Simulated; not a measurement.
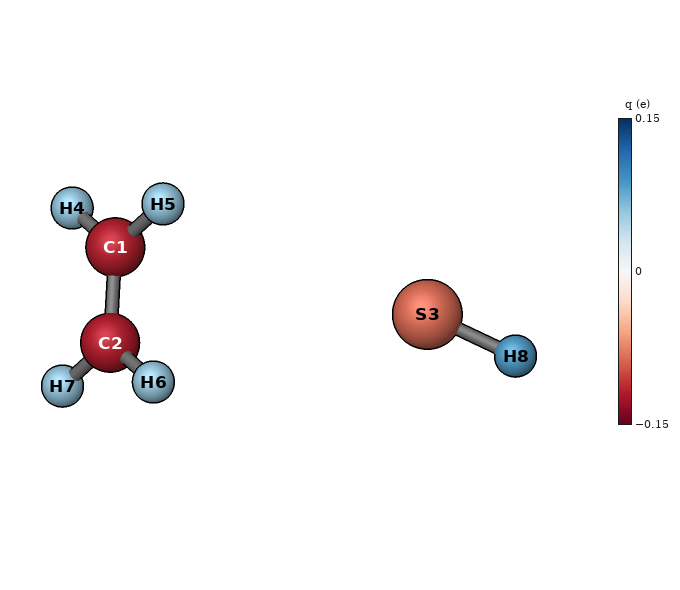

Atoms are coloured by their Mulliken charges. State: neutral, doublet. Geometry: start. Method: UKS PBE0-D4/def2-SVP.

> Which atom carries the highest charge (most positive or least negative)?

H8 (0.08 e).

> And the lowest?

C1, C2 (−0.12 e).

List the Mulliken charges.

```tsv
atom	value (e)
C1	−0.12
C2	−0.12
S3	−0.08
H4	0.06
H5	0.06
H6	0.06
H7	0.06
H8	0.08
```

Mulliken values depend strongly on the basis set and can even reverse the polarity of a bond.

Run time: the PBE0-D4/def2-SVP run behind this (8 atoms in its input) needed 24 s on 4 threads of Arm Neoverse V1. The host was shared, so the time is rough. The program was a development build.
